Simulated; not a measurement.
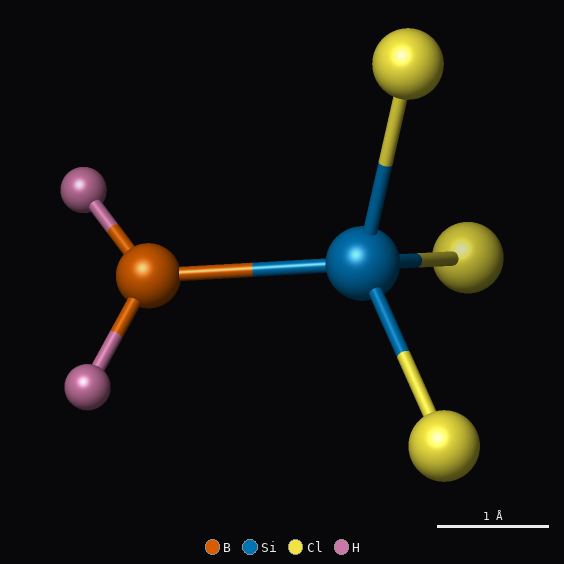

The picture shows the input geometry.

The calculation was set up as follows.

```yaml
crystal:
  periodic: [false, false, false]
  atoms:
    - {symbol: B, position_ang: [0.290100, 0.127500, 1.208100]}
    - {symbol: Si, position_ang: [-0.153100, -0.109900, -0.683500]}
    - {symbol: Cl, position_ang: [-2.038400, 0.746100, -1.158000]}
    - {symbol: Cl, position_ang: [-0.129200, -2.150300, -1.087700]}
    - {symbol: Cl, position_ang: [1.343200, 0.786200, -1.862500]}
    - {symbol: H, position_ang: [-0.528200, 0.766700, 1.878700]}
    - {symbol: H, position_ang: [1.276800, -0.234300, 1.659100]}
basis:
  gaussian: {orbitals: def2-SVP}
hamiltonian: {xc: pbe, dispersion: d4}
relax: {f_tol: 0.03, max_steps: 200}
```

Command:

```sh
dft run in.yaml --threads 4 --pin off --events-out ev --progress --plain --max-ram 10444MiB
```

Result (its end):

```
1051 factors; their error is unknown
mean field -46121.93338601 eV, -1694.9497893664 hartree, gradient 2.2e-5 eV, S^2 0.000000; 1 other end points of the search recorded, 0 dependent functions left out
the calculation of the forces begins
reference -46121.93341770 eV, -1694.9497905313 hartree; 36, 36 occupied and 60, 60 virtual orbitals, 1051 factors
Total energy: -46122.19370677 eV, -1694.9593559781 hartree
Atom 0 at     0.271167     0.166126     1.223518 Å, force    -0.000047    -0.001261    -0.002381 eV/Å
Atom 1 at    -0.134847     0.033703    -0.721489 Å, force    -0.000264     0.002484    -0.002074 eV/Å
Atom 2 at    -1.923154     0.861525    -1.355826 Å, force     0.003667    -0.001345     0.001317 eV/Å
Atom 3 at    -0.278821    -2.052271    -0.793606 Å, force     0.000276     0.000816     0.000680 eV/Å
Atom 4 at     1.347319     0.658959    -2.024605 Å, force    -0.003400    -0.001216     0.003168 eV/Å
Atom 5 at    -0.639648     0.195959     2.023883 Å, force    -0.001122     0.000296    -0.000394 eV/Å
Atom 6 at     1.419184     0.067999     1.602326 Å, force     0.000890     0.000226    -0.000316 eV/Å
Dipole moment:     0.054793     0.093057     0.239861 e Å
```

A run of the calculation behind this (7 atoms in its input) needed 9.5 s of wall time on 4 threads of Intel Xeon Platinum 8581C. The host was shared, so the time is rough. The program was a development build.
